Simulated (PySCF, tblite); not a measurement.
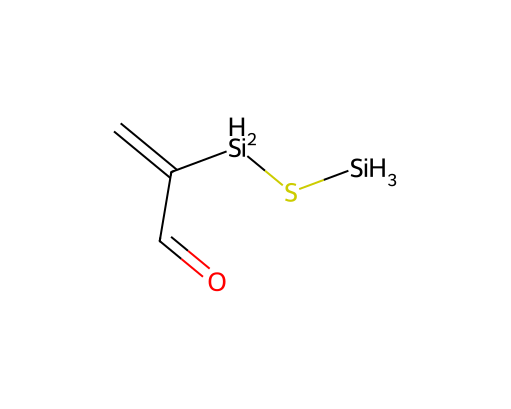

2D structure.

Question: Write the SMILES.

Answer: C=C(C=O)[SiH2]S[SiH3]

Question: Give the formula, hydrogens included.

Answer: C3H8OSSi2.

Question: An optimisation with GFN2-xTB gave a structure of which point group?

Answer: Cs. Other conformers may differ.

More results for the same structure follow; atom numbers are the same in all pictures, views and colours differ. The computed structure is the end point of a GFN2-xTB optimisation. A GFN2-xTB frequency run at this geometry shows a minimum.

**Geometry**

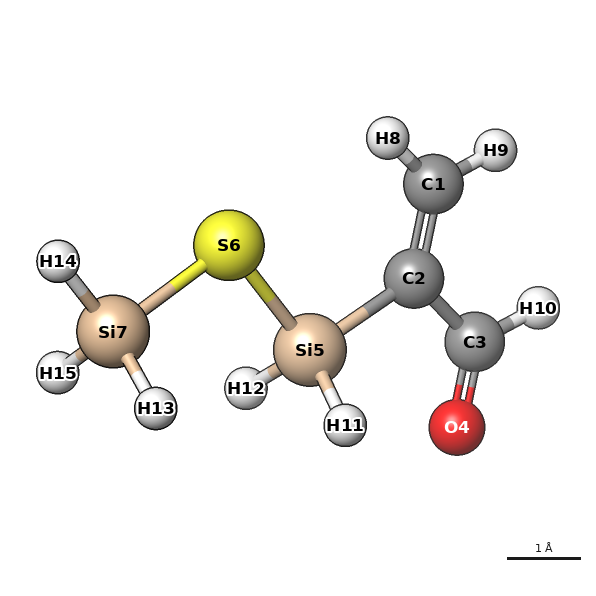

Atoms carry their numbers in the input. A GFN2-xTB frequency run at this geometry shows a minimum.

Give these bond angles: C2–C1–H8, C2–C1–H9, C1–C2–C3, C1–C2–Si5, C3–C2–Si5, C2–C3–O4, C2–C3–H10, O4–C3–H10, C2–Si5–S6, C2–Si5–H11, S6–Si5–H11, Si5–S6–Si7, S6–Si7–H14, S6–Si7–H13.

```
     angle  degrees
  C2–C1–H8    121.2
  C2–C1–H9    121.8
  C1–C2–C3    122.0
 C1–C2–Si5    127.8
 C3–C2–Si5    110.2
  C2–C3–O4    121.9
 C2–C3–H10    116.8
 O4–C3–H10    121.3
 C2–Si5–S6    104.8
C2–Si5–H11    111.3
S6–Si5–H11    108.2
Si5–S6–Si7    102.6
S6–Si7–H14    102.9
S6–Si7–H13    108.4
```

**Electronic properties**

A GFN2-xTB frequency run at this geometry shows a minimum. Properties computed with PBE0/pcSseg-1, gas phase (PySCF 2.14.0).

Question: What is the dipole moment?

Answer: 1.65 D.

Question: Estimate the LUMO energy (Kohn–Sham orbital).

Answer: −2.22 eV.

Question: Estimate the HOMO energy (Kohn–Sham orbital).

Answer: −7.31 eV.

**Bond orders**

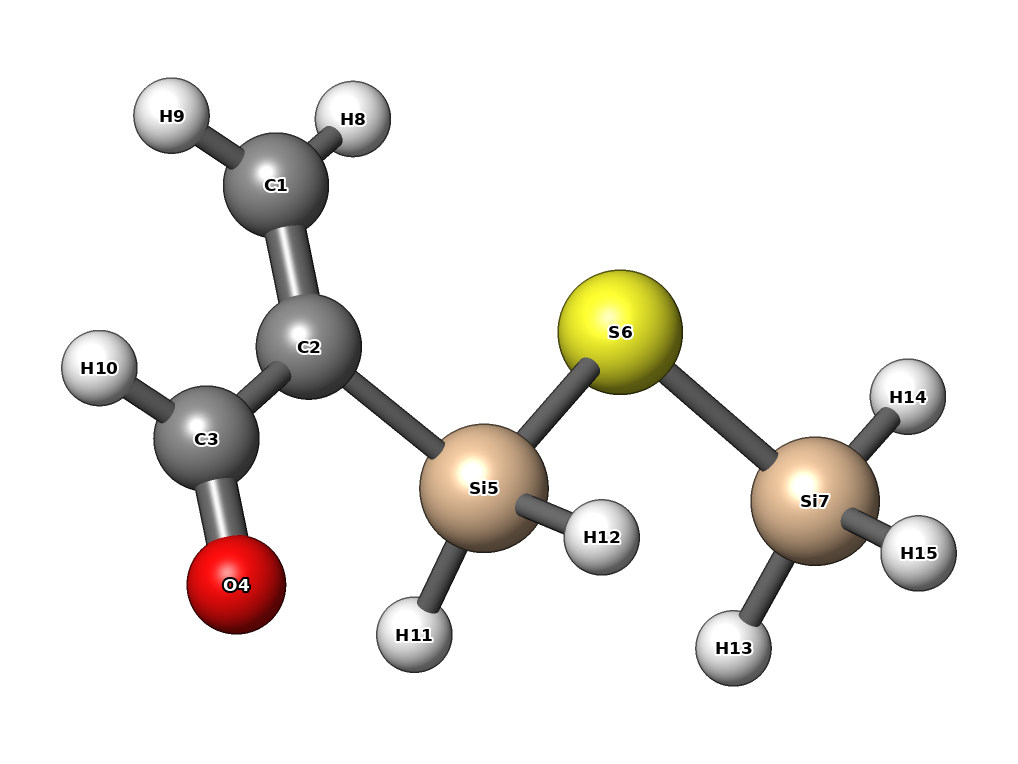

The thickness of each stick grows with its Mayer bond order. A GFN2-xTB frequency run at this geometry shows a minimum. Level of theory: PBE0/pcSseg-1 (PySCF 2.14.0).

List the Mayer bond orders of C1–C2, C1–H8, C1–H9, C2–C3, C2–Si5, C3–O4, C3–H10, Si5–S6, Si5–H11, S6–Si7, Si7–H14, Si7–H13 (one bond of each equivalent set).

```
   bond  Mayer order  length (Å)
  C1–C2         1.88       1.332
  C1–H8         0.93       1.078
  C1–H9         0.94       1.081
  C2–C3         1.03       1.456
 C2–Si5         0.82       1.887
  C3–O4         1.92       1.208
 C3–H10         0.96       1.107
 Si5–S6         0.93       2.154
Si5–H11         0.92       1.458
 S6–Si7         0.94       2.142
Si7–H14         0.95       1.451
Si7–H13         0.92       1.457
```

**Charges**

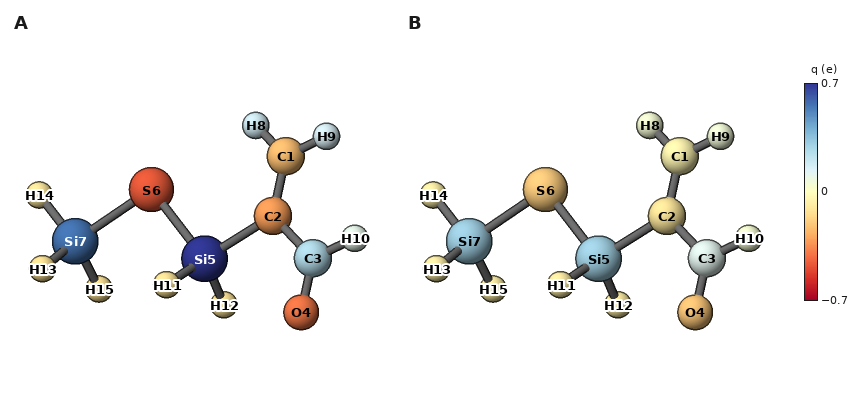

Atomic charges of one calculation by 2 schemes, on one colour scale. A GFN2-xTB frequency run at this geometry shows a minimum. Method: PBE0/pcSseg-1 (PySCF 2.14.0).

Question: The schemes are Hirshfeld, IAO. Which panel shows which?

Answer: A IAO, B Hirshfeld.

List the charges (e), one line for each set of equivalent atoms.

```tsv
atom	IAO	Hirshfeld
C1	−0.23	−0.04
C2	−0.31	−0.10
C3	0.25	0.12
O4	−0.39	−0.21
Si5	0.69	0.30
S6	−0.46	−0.19
Si7	0.56	0.30
H8	0.17	0.05
H9	0.16	0.06
H10	0.11	0.05
H11, H12	−0.11	−0.07
H13, H15	−0.12	−0.07
H14	−0.10	−0.06
```

The geometry is semi-empirical. Around Si such bond lengths and angles can be off by a tenth of an ångström or more and by several degrees, and values that hang on the shape move with them.

Wall times with 15 atoms in the input: PBE0/pcSseg-1 NMR shielding in PySCF, 1.8 min, on one thread of Intel Xeon at 2.5 GHz. Time covers all that its run computed. The hosts were shared with other jobs, which can slow a run.
